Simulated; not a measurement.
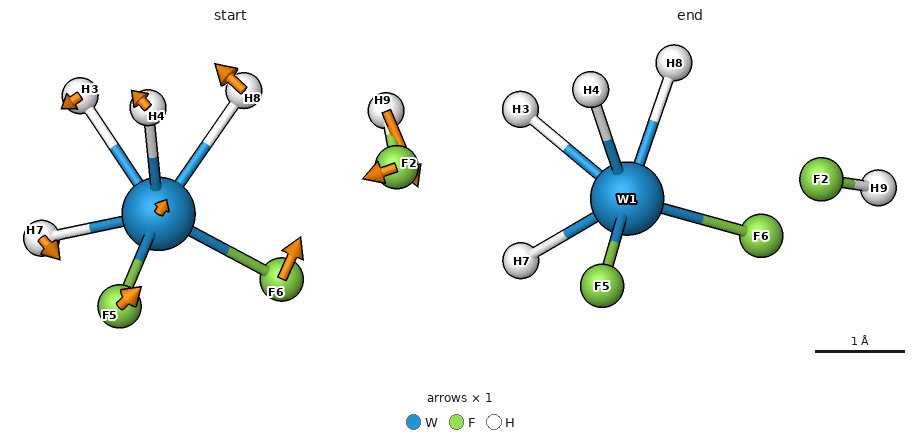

The structure of WH$_{5}$F$_{3}$ before (left) and after (right) a relaxation, at one scale. The orange arrows give the displacements, at their true length.

The picture is a ball-and-stick view, seen at a tilt.

The run was meant to prepare an end point of a later path (reaction) calculation, from a guessed geometry; whether the relaxed structure still is that end point isn't judged here.

Method: RHF/def2-SVP.

The input:
```yaml
crystal:
  periodic: [false, false, false]
  atoms:
    - { symbol: W, position_ang: [-0.018385, -0.284637, -0.345395] }
    - { symbol: F, position_ang: [-0.108183, -0.688874, 2.671473] }
    - { symbol: H, position_ang: [1.324187, 0.470513, -0.956526] }
    - { symbol: H, position_ang: [0.466464, 1.074354, 0.46335] }
    - { symbol: F, position_ang: [-1.665861, 0.574685, -0.186097] }
    - { symbol: F, position_ang: [-0.108036, -2.115897, 0.048696] }
    - { symbol: H, position_ang: [0.176428, -0.329239, -2.009786] }
    - { symbol: H, position_ang: [1.345857, -0.434307, 0.662705] }
    - { symbol: H, position_ang: [0.754228, -0.804499, 2.398779] }
basis:
  gaussian: { orbitals: def2-SVP }
hamiltonian:
  xc: hf
relax:
  f_tol: 0.03
  max_steps: 50
```

Run as
```bash
dft run input.yaml --threads 1 --pin off --max-ram 2048MiB --backend cpu --events-out ev --progress --plain --runs-dir out
```

What changed between the two?

The energy falls by 26.5 kJ/mol in 13 accepted moves (19 points after the start). The largest force component goes from 0.56 to 0.024 eV/Å. The line search rejected the trial steps at points 2, 8, 12, 14, 15, 18 of the run, counted from 0. H9 moves most after the best rigid fit: 0.94 Å. Largest moves by element: H 0.94 Å, F 0.54 Å, W 0.20 Å. Some distances before and after: W1–F2 3.045 → 2.541 Å, W1–H8 1.703 → 1.662 Å, W1–F6 1.875 → 1.902 Å, W1–F5 1.865 → 1.876 Å. Bond angles that change, for instance: F5–W1–F6 112.9° → 118.7°, H3–W1–F5 122.5° → 118.6°, F5–W1–H7 101.5° → 98.7°. Cost: 46 s on 1 thread of AMD EPYC 7R43 64-Core Processor (Zen 3), with other jobs on the host, peak memory 0.2 GiB.

Limits of the set-up: Hartree-Fock leaves out electron correlation.
